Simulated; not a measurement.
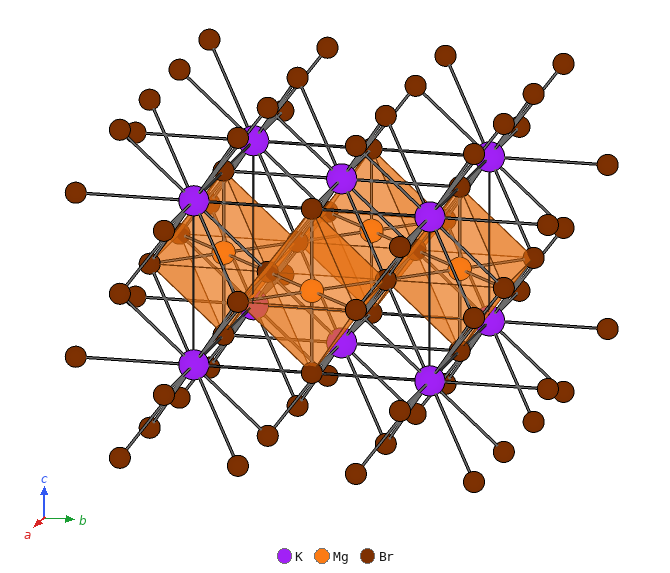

Crystal structure, polyhedral style, seen slightly off an axis. The parallelepiped is the conventional unit cell. A few atoms beyond the faces are included.

KMgBr₃, space group Cmmm (No. 65), a = 7.387 Å, b = 7.612 Å, c = 5.303 Å, α = 90.00°, β = 90.00°, γ = 90.00°. Origin of the cell: a structure type filled with these elements by a generator (whether the compound takes this form wasn't checked). The cell was then strained or its atoms displaced on purpose. The program was used for an electronic-structure calculation on it.

This one geometry was computed with an electronic-structure code (DFT, plane waves, PAW) at three levels of theory: HSE06, PBE and r2SCAN. It was relaxed with r2SCAN and then strained.

How does the band gap change with the level of theory?

PBE: a gap of 2.77 eV, indirect; r2SCAN: a gap of 3.59 eV, indirect; HSE06: a gap of 3.95 eV, indirect.

Collect the results in a table.

| level | cutoff (eV) | k-mesh of the run's cell | gap (eV) | pressure (GPa) |
| --- | --- | --- | --- | --- |
| HSE06 | 420 | 4×4×4 | 3.95 | 0.3 |
| PBE | 420 | 6×6×6 | 2.77 | 0.9 |
| r2SCAN | 500 | 6×6×6 | 3.59 | 0.0 |

Gaps are taken on the k-mesh, the band path or extra points of each run.

Wall-clock times with 5 atoms in the input: PBE single point, 2.7 s; r2SCAN single point, 6.9 s; HSE06 single point, 41 s. They ran on 4 threads of Arm Neoverse V2. Each time covers all that its run computed. The hosts were shared, so the times are rough. The program was a development build.
